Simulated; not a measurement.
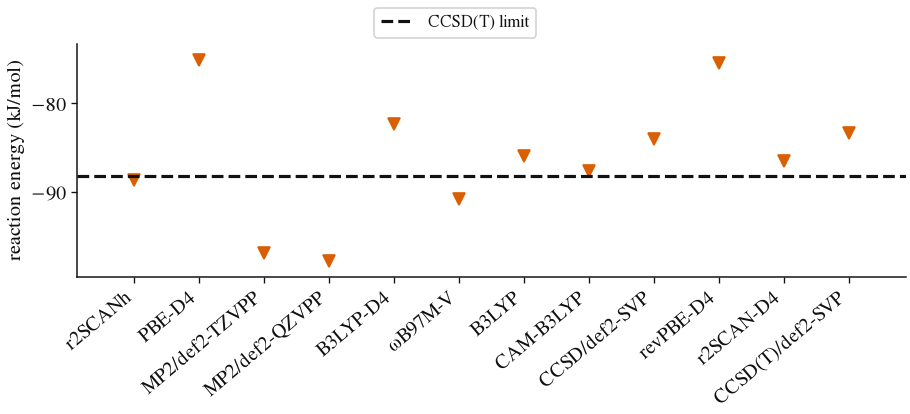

Electronic reaction energy of CH₇FOSi₂ (C[SiH](F)[SiH2]O) + H₂S (S) → SiH₄SO (O[SiH2]S) + CH₅FSi (C[SiH2]F) (SMILES in brackets) at several levels (functionals in def2-TZVPP unless a basis is named), isolated molecules at PBE0-D4 triple-zeta geometries, minima by their frequencies, no zero-point or thermal terms. The line is frozen-core CCSD(T) at the basis limit (MP2 extrapolated from triple and quadruple zeta, plus CCSD(T) less MP2 in a smaller set). No dispersion term is added to r2SCANh, B3LYP and CAM-B3LYP. The distance of MP2/def2-TZVPP, MP2/def2-QZVPP, CCSD/def2-SVP and CCSD(T)/def2-SVP to the limit includes basis error.

### Which level comes closest to the line (CCSD(T) limit), and which misses most?

Closest r2SCANh (−88.6 kJ/mol) and CAM-B3LYP (−87.7 kJ/mol), against −88.2 kJ/mol; farthest PBE-D4 (−75.1 kJ/mol).

### What range do the values span, the line included?

From −97.8 kJ/mol (MP2/def2-QZVPP) to −75.1 kJ/mol (PBE-D4).

Known limits of this run: one conformer of each flexible molecule.
